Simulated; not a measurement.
Run report: CsKS₂Cl₈, molecular dynamics (part 3 of 3)

The same run, continued: CsKS₂Cl₈ (disordered cell, 12 atoms in the cell); DFT with LDA, PAW plane waves, no spin polarisation; cutoff 420 eV, 2×3×2 k-mesh, Fermi–Dirac smearing of 0.05 eV. The structure is a generated disordered packing, not a quenched model of a glass.

Geometry of the input (Å; fractional positions):
```
7.5467  1.0272  1.3382
-0.2913  6.5096  -0.1638
-0.2165  -0.8934  6.8609
K  0.7967  0.6096  0.2707
Cs 0.0881  0.1143  0.6685
S  0.4143  0.3918  0.4117
S  0.0847  0.1862  0.1803
Cl 0.3836  0.8042  0.2675
Cl 0.3025  0.4559  0.0719
Cl 0.4297  0.6174  0.7647
Cl 0.7462  0.9946  0.0188
Cl 0.4082  0.0534  0.0030
Cl 0.6365  0.3198  0.8662
Cl 0.7179  0.1530  0.3963
Cl 0.5507  0.9416  0.6343
```

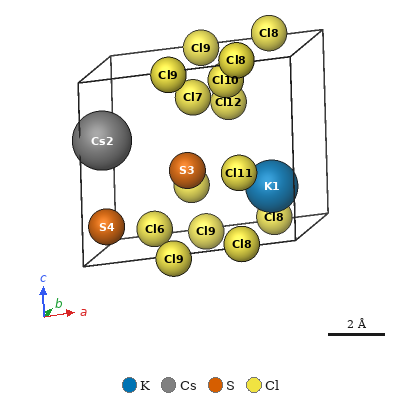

The geometry at step 23 of the log (spheres-only view of the cell of the calculation, seen slightly off an axis; atoms are numbered from 1 in the order of the input).

### Trajectory as extended XYZ, continued
```
12
Lattice="7.5467 1.0272 1.3382 -0.2913 6.5096 -0.1638 -0.2165 -0.8934 6.8609" Properties=species:S:1:pos:R:3:forces:R:3 step=15 time_fs=15.0 energy=-17092.26948 temperature=1417.1
K     5.8147    4.5171    2.6784   -0.3289  -0.0784  -0.1993
Cs    0.4684    0.2166    4.6472    0.0417  -0.0266   0.1045
S     2.9951    2.7357    3.2687    0.0463   1.1835  -0.1375
S     0.5213    1.1904    1.3119    0.8146   0.9017  -0.7087
Cl    2.6565    5.3743    2.2470    0.3147   0.0886   0.8518
Cl    1.9771    3.2333    0.9000   -1.7915  -1.6422   1.1753
Cl    2.9302    3.7859    5.7645    0.4881  -0.9500  -1.1142
Cl    5.3699    7.1169    0.9984    1.4443  -0.2002  -0.6417
Cl    3.1514    0.6429    0.4615   -1.5805  -0.8827   0.4300
Cl    4.5144    2.0620    6.7675    0.8571   0.6650   0.2319
Cl    5.3069    1.3805    3.5992   -0.2334   0.3776   0.8621
Cl    3.7599    6.1443    5.1435   -0.0724   0.5637  -0.8542
12
Lattice="7.5467 1.0272 1.3382 -0.2913 6.5096 -0.1638 -0.2165 -0.8934 6.8609" Properties=species:S:1:pos:R:3:forces:R:3 step=16 time_fs=16.0 energy=-17092.33356 temperature=1387.0
K     5.8156    4.5139    2.6689   -0.3257  -0.0768  -0.1978
Cs    0.4693    0.2140    4.6439    0.0395  -0.0246   0.1032
S     3.0033    2.7501    3.2661    0.0481   1.1903  -0.1112
S     0.5201    1.1967    1.3085    0.8390   0.9568  -0.7233
Cl    2.6588    5.3727    2.2468    0.3111   0.0904   0.8556
Cl    1.9616    3.2321    0.9075   -1.7859  -1.7126   1.1797
Cl    2.9368    3.7856    5.7638    0.4935  -1.0189  -1.1252
Cl    5.3710    7.1112    0.9981    1.4838  -0.2035  -0.6258
Cl    3.1553    0.6370    0.4573   -1.5920  -0.8607   0.3923
Cl    4.5157    2.0704    6.7698    0.8158   0.6525   0.2435
Cl    5.3073    1.3823    3.5950   -0.2595   0.3701   0.8731
Cl    3.7612    6.1443    5.1556   -0.0676   0.6369  -0.8641
12
Lattice="7.5467 1.0272 1.3382 -0.2913 6.5096 -0.1638 -0.2165 -0.8934 6.8609" Properties=species:S:1:pos:R:3:forces:R:3 step=17 time_fs=17.0 energy=-17092.40461 temperature=1484.0
K     5.8172    4.5111    2.6586   -0.3230  -0.0747  -0.1952
Cs    0.4705    0.2116    4.6404    0.0373  -0.0228   0.1026
S     3.0117    2.7649    3.2634    0.0512   1.1962  -0.0825
S     0.5199    1.2035    1.3051    0.8644   1.0119  -0.7365
Cl    2.6609    5.3714    2.2476    0.3060   0.0860   0.8569
Cl    1.9463    3.2302    0.9147   -1.7789  -1.7779   1.1809
Cl    2.9434    3.7844    5.7631    0.4974  -1.0845  -1.1378
Cl    5.3726    7.1057    0.9977    1.5221  -0.2057  -0.6100
Cl    3.1590    0.6309    0.4535   -1.6017  -0.8342   0.3514
Cl    4.5172    2.0792    6.7728    0.7759   0.6382   0.2556
Cl    5.3072    1.3841    3.5910   -0.2865   0.3628   0.8815
Cl    3.7628    6.1448    5.1671   -0.0641   0.7047  -0.8670
12
Lattice="7.5467 1.0272 1.3382 -0.2913 6.5096 -0.1638 -0.2165 -0.8934 6.8609" Properties=species:S:1:pos:R:3:forces:R:3 step=18 time_fs=18.0 energy=-17092.48509 temperature=1641.2
K     5.8189    4.5084    2.6474   -0.3199  -0.0725  -0.1915
Cs    0.4724    0.2092    4.6365    0.0343  -0.0211   0.1018
S     3.0203    2.7814    3.2602    0.0527   1.2037  -0.0525
S     0.5208    1.2110    1.3014    0.8906   1.0669  -0.7465
Cl    2.6639    5.3703    2.2494    0.2980   0.0738   0.8563
Cl    1.9313    3.2274    0.9220   -1.7683  -1.8383   1.1789
Cl    2.9500    3.7829    5.7626    0.4988  -1.1484  -1.1528
Cl    5.3744    7.0995    0.9970    1.5596  -0.2062  -0.5912
Cl    3.1625    0.6248    0.4497   -1.6117  -0.8029   0.3101
Cl    4.5196    2.0876    6.7760    0.7369   0.6232   0.2681
Cl    5.3072    1.3862    3.5874   -0.3108   0.3531   0.8853
Cl    3.7644    6.1457    5.1784   -0.0603   0.7688  -0.8659
12
Lattice="7.5467 1.0272 1.3382 -0.2913 6.5096 -0.1638 -0.2165 -0.8934 6.8609" Properties=species:S:1:pos:R:3:forces:R:3 step=19 time_fs=19.0 energy=-17092.57038 temperature=1718.9
K     5.8207    4.5054    2.6356   -0.3165  -0.0698  -0.1870
Cs    0.4746    0.2065    4.6325    0.0306  -0.0194   0.1000
S     3.0286    2.7989    3.2568    0.0513   1.2107  -0.0221
S     0.5218    1.2184    1.2969    0.9128   1.1189  -0.7517
Cl    2.6671    5.3691    2.2511    0.2892   0.0591   0.8561
Cl    1.9164    3.2236    0.9300   -1.7521  -1.8963   1.1715
Cl    2.9560    3.7817    5.7623    0.4958  -1.2151  -1.1707
Cl    5.3763    7.0926    0.9959    1.5996  -0.2053  -0.5671
Cl    3.1670    0.6179    0.4460   -1.6222  -0.7640   0.2716
Cl    4.5229    2.0961    6.7794    0.6978   0.6062   0.2807
Cl    5.3071    1.3884    3.5848   -0.3314   0.3410   0.8858
Cl    3.7661    6.1466    5.1897   -0.0548   0.8340  -0.8671
12
Lattice="7.5467 1.0272 1.3382 -0.2913 6.5096 -0.1638 -0.2165 -0.8934 6.8609" Properties=species:S:1:pos:R:3:forces:R:3 step=20 time_fs=20.0 energy=-17092.65560 temperature=1752.5
K     5.8225    4.5022    2.6233   -0.3123  -0.0666  -0.1818
Cs    0.4770    0.2041    4.6286    0.0263  -0.0177   0.0983
S     3.0367    2.8175    3.2539    0.0485   1.2143   0.0097
S     0.5222    1.2252    1.2924    0.9307   1.1676  -0.7530
Cl    2.6702    5.3681    2.2518    0.2794   0.0420   0.8592
Cl    1.9019    3.2192    0.9379   -1.7326  -1.9506   1.1579
Cl    2.9618    3.7808    5.7622    0.4887  -1.2875  -1.1904
Cl    5.3781    7.0860    0.9947    1.6410  -0.2018  -0.5391
Cl    3.1715    0.6100    0.4419   -1.6324  -0.7151   0.2353
Cl    4.5263    2.1054    6.7822    0.6595   0.5826   0.2936
Cl    5.3062    1.3907    3.5831   -0.3501   0.3283   0.8835
Cl    3.7674    6.1469    5.2014   -0.0465   0.9044  -0.8733
12
Lattice="7.5467 1.0272 1.3382 -0.2913 6.5096 -0.1638 -0.2165 -0.8934 6.8609" Properties=species:S:1:pos:R:3:forces:R:3 step=21 time_fs=21.0 energy=-17092.74094 temperature=1811.4
K     5.8242    4.4992    2.6117   -0.3066  -0.0627  -0.1767
Cs    0.4797    0.2021    4.6246    0.0213  -0.0161   0.0980
S     3.0452    2.8377    3.2508    0.0438   1.2150   0.0423
S     0.5232    1.2312    1.2888    0.9459   1.2140  -0.7526
Cl    2.6734    5.3675    2.2526    0.2687   0.0195   0.8652
Cl    1.8876    3.2153    0.9455   -1.7091  -2.0001   1.1384
Cl    2.9682    3.7800    5.7614    0.4793  -1.3652  -1.2079
Cl    5.3799    7.0798    0.9929    1.6824  -0.1962  -0.5082
Cl    3.1753    0.6021    0.4375   -1.6470  -0.6577   0.2026
Cl    4.5295    2.1150    6.7850    0.6229   0.5555   0.3052
Cl    5.3048    1.3928    3.5817   -0.3670   0.3154   0.8794
Cl    3.7680    6.1465    5.2138   -0.0346   0.9787  -0.8857
12
Lattice="7.5467 1.0272 1.3382 -0.2913 6.5096 -0.1638 -0.2165 -0.8934 6.8609" Properties=species:S:1:pos:R:3:forces:R:3 step=22 time_fs=22.0 energy=-17092.82835 temperature=1832.2
K     5.8260    4.4964    2.6007   -0.2993  -0.0578  -0.1713
Cs    0.4826    0.2000    4.6204    0.0165  -0.0144   0.0989
S     3.0548    2.8587    3.2473    0.0381   1.2126   0.0748
S     0.5249    1.2361    1.2856    0.9580   1.2579  -0.7502
Cl    2.6769    5.3674    2.2538    0.2568  -0.0121   0.8705
Cl    1.8728    3.2115    0.9526   -1.6809  -2.0397   1.1132
Cl    2.9751    3.7793    5.7600    0.4697  -1.4405  -1.2209
Cl    5.3822    7.0742    0.9904    1.7203  -0.1894  -0.4769
Cl    3.1788    0.5946    0.4336   -1.6627  -0.5960   0.1753
Cl    4.5323    2.1251    6.7885    0.5874   0.5258   0.3146
Cl    5.3039    1.3952    3.5806   -0.3826   0.3037   0.8740
Cl    3.7688    6.1464    5.2259   -0.0213   1.0499  -0.9020
12
Lattice="7.5467 1.0272 1.3382 -0.2913 6.5096 -0.1638 -0.2165 -0.8934 6.8609" Properties=species:S:1:pos:R:3:forces:R:3 step=23 time_fs=23.0 energy=-17092.91806 temperature=1682.2
K     5.8277    4.4931    2.5904   -0.2911  -0.0510  -0.1658
Cs    0.4851    0.1979    4.6164    0.0119  -0.0128   0.1008
S     3.0654    2.8792    3.2444    0.0311   1.2085   0.1123
S     0.5270    1.2405    1.2828    0.9680   1.2980  -0.7454
Cl    2.6804    5.3677    2.2561    0.2440  -0.0496   0.8733
Cl    1.8581    3.2073    0.9597   -1.6507  -2.0685   1.0829
Cl    2.9817    3.7786    5.7579    0.4575  -1.5101  -1.2351
Cl    5.3845    7.0690    0.9879    1.7543  -0.1826  -0.4473
Cl    3.1817    0.5878    0.4301   -1.6748  -0.5352   0.1484
Cl    4.5349    2.1359    6.7926    0.5555   0.4944   0.3234
Cl    5.3033    1.3971    3.5794   -0.3977   0.2933   0.8680
Cl    3.7692    6.1471    5.2369   -0.0081   1.1155  -0.9156
12
Lattice="7.5467 1.0272 1.3382 -0.2913 6.5096 -0.1638 -0.2165 -0.8934 6.8609" Properties=species:S:1:pos:R:3:forces:R:3 step=24 time_fs=24.0 energy=-17093.01410 temperature=1756.5
K     5.8287    4.4893    2.5812   -0.2817  -0.0424  -0.1604
Cs    0.4871    0.1958    4.6129    0.0072  -0.0116   0.1034
S     3.0766    2.8995    3.2415    0.0244   1.2031   0.1522
S     0.5298    1.2452    1.2810    0.9766   1.3331  -0.7388
Cl    2.6836    5.3676    2.2592    0.2307  -0.0921   0.8749
Cl    1.8433    3.2017    0.9673   -1.6186  -2.0870   1.0476
Cl    2.9878    3.7772    5.7549    0.4429  -1.5750  -1.2485
Cl    5.3865    7.0631    0.9845    1.7870  -0.1743  -0.4137
Cl    3.1842    0.5812    0.4266   -1.6861  -0.4768   0.1201
Cl    4.5372    2.1462    6.7972    0.5269   0.4641   0.3323
Cl    5.3021    1.3988    3.5788   -0.4124   0.2833   0.8577
Cl    3.7697    6.1480    5.2473    0.0031   1.1755  -0.9267
12
Lattice="7.5467 1.0272 1.3382 -0.2913 6.5096 -0.1638 -0.2165 -0.8934 6.8609" Properties=species:S:1:pos:R:3:forces:R:3 step=25 time_fs=25.0 energy=-17093.11961 temperature=1777.0
K     5.8285    4.4857    2.5728   -0.2701  -0.0339  -0.1544
Cs    0.4894    0.1933    4.6093    0.0022  -0.0107   0.1056
S     3.0879    2.9196    3.2374    0.0198   1.1961   0.1888
S     0.5342    1.2501    1.2783    0.9828   1.3628  -0.7277
Cl    2.6872    5.3675    2.2625    0.2153  -0.1448   0.8757
Cl    1.8282    3.1950    0.9746   -1.5831  -2.0911   1.0077
Cl    2.9943    3.7749    5.7512    0.4292  -1.6315  -1.2546
Cl    5.3892    7.0557    0.9809    1.8127  -0.1629  -0.3780
Cl    3.1855    0.5754    0.4234   -1.6937  -0.4199   0.0928
Cl    4.5394    2.1560    6.8019    0.4990   0.4337   0.3397
Cl    5.3004    1.4006    3.5787   -0.4274   0.2740   0.8410
Cl    3.7705    6.1487    5.2573    0.0134   1.2282  -0.9366
12
Lattice="7.5467 1.0272 1.3382 -0.2913 6.5096 -0.1638 -0.2165 -0.8934 6.8609" Properties=species:S:1:pos:R:3:forces:R:3 step=26 time_fs=26.0 energy=-17093.23030 temperature=1673.1
K     5.8281    4.4827    2.5644   -0.2572  -0.0259  -0.1472
Cs    0.4918    0.1902    4.6054   -0.0032  -0.0098   0.1078
S     3.0981    2.9394    3.2325    0.0107   1.1919   0.2224
S     0.5398    1.2548    1.2751    0.9828   1.3832  -0.7123
Cl    2.6909    5.3675    2.2660    0.2008  -0.2023   0.8750
Cl    1.8134    3.1882    0.9810   -1.5438  -2.0837   0.9655
Cl    3.0006    3.7720    5.7471    0.4174  -1.6759  -1.2598
Cl    5.3932    7.0480    0.9775    1.8262  -0.1478  -0.3448
Cl    3.1862    0.5701    0.4209   -1.6935  -0.3660   0.0677
Cl    4.5415    2.1655    6.8067    0.4737   0.4040   0.3462
Cl    5.2988    1.4023    3.5796   -0.4366   0.2620   0.8208
Cl    3.7714    6.1498    5.2658    0.0228   1.2702  -0.9411
12
Lattice="7.5467 1.0272 1.3382 -0.2913 6.5096 -0.1638 -0.2165 -0.8934 6.8609" Properties=species:S:1:pos:R:3:forces:R:3 step=27 time_fs=27.0 energy=-17093.34812 temperature=1736.5
K     5.8281    4.4798    2.5561   -0.2440  -0.0172  -0.1385
Cs    0.4941    0.1869    4.6019   -0.0089  -0.0089   0.1086
S     3.1076    2.9588    3.2271   -0.0009   1.1890   0.2548
S     0.5467    1.2592    1.2710    0.9749   1.3919  -0.6916
Cl    2.6948    5.3671    2.2702    0.1884  -0.2614   0.8717
Cl    1.7987    3.1811    0.9871   -1.4989  -2.0660   0.9198
Cl    3.0067    3.7682    5.7433    0.4092  -1.7101  -1.2654
Cl    5.3985    7.0402    0.9732    1.8291  -0.1294  -0.3129
Cl    3.1869    0.5646    0.4189   -1.6844  -0.3125   0.0434
Cl    4.5443    2.1748    6.8120    0.4483   0.3749   0.3514
Cl    5.2979    1.4040    3.5818   -0.4405   0.2485   0.7977
Cl    3.7722    6.1514    5.2722    0.0278   1.3013  -0.9390
12
Lattice="7.5467 1.0272 1.3382 -0.2913 6.5096 -0.1638 -0.2165 -0.8934 6.8609" Properties=species:S:1:pos:R:3:forces:R:3 step=28 time_fs=28.0 energy=-17093.47275 temperature=1852.2
K     5.8282    4.4768    2.5482   -0.2296  -0.0072  -0.1298
Cs    0.4963    0.1836    4.5988   -0.0149  -0.0078   0.1068
S     3.1177    2.9780    3.2218   -0.0118   1.1852   0.2898
S     0.5552    1.2640    1.2652    0.9573   1.3882  -0.6619
Cl    2.6989    5.3673    2.2752    0.1745  -0.3271   0.8657
Cl    1.7837    3.1729    0.9929   -1.4444  -2.0302   0.8677
Cl    3.0133    3.7643    5.7390    0.4002  -1.7430  -1.2689
Cl    5.4047    7.0326    0.9686    1.8284  -0.1107  -0.2812
Cl    3.1879    0.5593    0.4165   -1.6722  -0.2613   0.0204
Cl    4.5478    2.1839    6.8172    0.4231   0.3455   0.3562
Cl    5.2976    1.4055    3.5845   -0.4441   0.2363   0.7728
Cl    3.7724    6.1530    5.2778    0.0336   1.3321  -0.9377
12
Lattice="7.5467 1.0272 1.3382 -0.2913 6.5096 -0.1638 -0.2165 -0.8934 6.8609" Properties=species:S:1:pos:R:3:forces:R:3 step=29 time_fs=29.0 energy=-17093.59961 temperature=2012.1
K     5.8283    4.4731    2.5403   -0.2130   0.0051  -0.1218
Cs    0.4986    0.1799    4.5959   -0.0213  -0.0064   0.1038
S     3.1284    2.9977    3.2169   -0.0240   1.1813   0.3273
S     0.5636    1.2685    1.2583    0.9294   1.3704  -0.6241
Cl    2.7036    5.3679    2.2806    0.1596  -0.3984   0.8593
Cl    1.7678    3.1638    0.9992   -1.3797  -1.9751   0.8074
Cl    3.0195    3.7610    5.7340    0.3851  -1.7773  -1.2727
Cl    5.4120    7.0256    0.9635    1.8258  -0.0920  -0.2467
Cl    3.1891    0.5549    0.4132   -1.6570  -0.2124  -0.0011
Cl    4.5519    2.1937    6.8214    0.3998   0.3160   0.3625
Cl    5.2978    1.4069    3.5875   -0.4477   0.2242   0.7458
Cl    3.7730    6.1548    5.2835    0.0427   1.3647  -0.9398
12
Lattice="7.5467 1.0272 1.3382 -0.2913 6.5096 -0.1638 -0.2165 -0.8934 6.8609" Properties=species:S:1:pos:R:3:forces:R:3 step=30 time_fs=30.0 energy=-17093.72677 temperature=1957.8
K     5.8284    4.4691    2.5326   -0.1944   0.0193  -0.1139
Cs    0.5009    0.1759    4.5930   -0.0278  -0.0051   0.1006
S     3.1399    3.0168    3.2123   -0.0350   1.1735   0.3646
S     0.5718    1.2729    1.2508    0.8914   1.3351  -0.5804
Cl    2.7089    5.3679    2.2862    0.1458  -0.4669   0.8530
Cl    1.7519    3.1547    1.0066   -1.3074  -1.9036   0.7400
Cl    3.0253    3.7581    5.7286    0.3685  -1.8099  -1.2750
Cl    5.4198    7.0187    0.9583    1.8173  -0.0734  -0.2140
Cl    3.1896    0.5509    0.4093   -1.6342  -0.1629  -0.0208
Cl    4.5566    2.2045    6.8247    0.3771   0.2845   0.3694
Cl    5.2980    1.4089    3.5906   -0.4529   0.2151   0.7176
Cl    3.7734    6.1575    5.2888    0.0516   1.3943  -0.9411
```

### Key numbers

```csv
quantity,value
outcome,finished
mean temperature over the second half,1718 K
trajectory,"30 steps, 30 fs"
ensemble,nvt_langevin
temperature in the input,1200.0 K
time step,1.0 fs
electrons treated,86
potential energy (free energy of the electrons) (last step),−17093.7268 eV
Fermi energy (last step),2.904 eV
largest force (length of the vector) (last step),2.425 eV/Å
hardware,"2 threads of Arm Neoverse V1, 24 GiB of memory available, shared host"
wall time,2.9 min (CPU time 5.7 min)
peak memory,0.65 GiB
```

### Notes

So short a trajectory is not equilibrated. The logged temperature at the start can lie below the typed one, since it is counted over all degrees of freedom. The mean temperature stays far from the 1200 K of the thermostat over the second half: the run isn't equilibrated.
